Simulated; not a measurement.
# Soft modes of SiC

SiC, cubic, space group Pm3̄m (No. 221), with a = 2.622 Å. The phonons were computed with PBEsol by density-functional perturbation theory on 4 × 4 × 4 wavevectors, at the computed lattice constants.

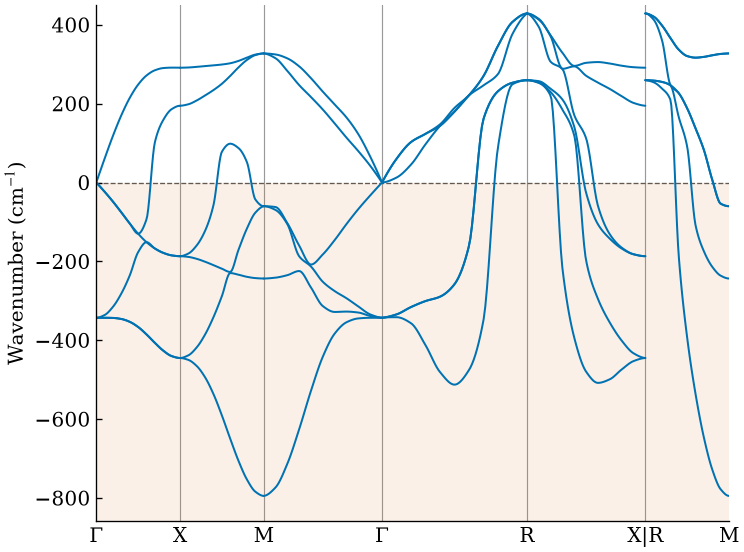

What lies below zero in the plot are imaginary frequencies. Five branches dip below zero; the softest mode has 795i cm⁻¹, at M. In the harmonic approximation the energy therefore falls when the atoms are displaced along that mode, so this structure of SiC isn't a minimum of the energy with PBEsol. In it C has 100 % of the kinetic energy. Interpolated over the whole Brillouin zone, roughly 55 % of the modes are imaginary.

The structure was drawn up for calculations; no measured crystal of this kind stands behind it.

Measured cost: 3.8 min on 4 threads of Arm Neoverse V1, shared host (DFPT phonons, PBEsol, SiC, 2 atoms, k-mesh 16×16×16, cutoff 1115.7 eV, q-mesh 4×4×4).
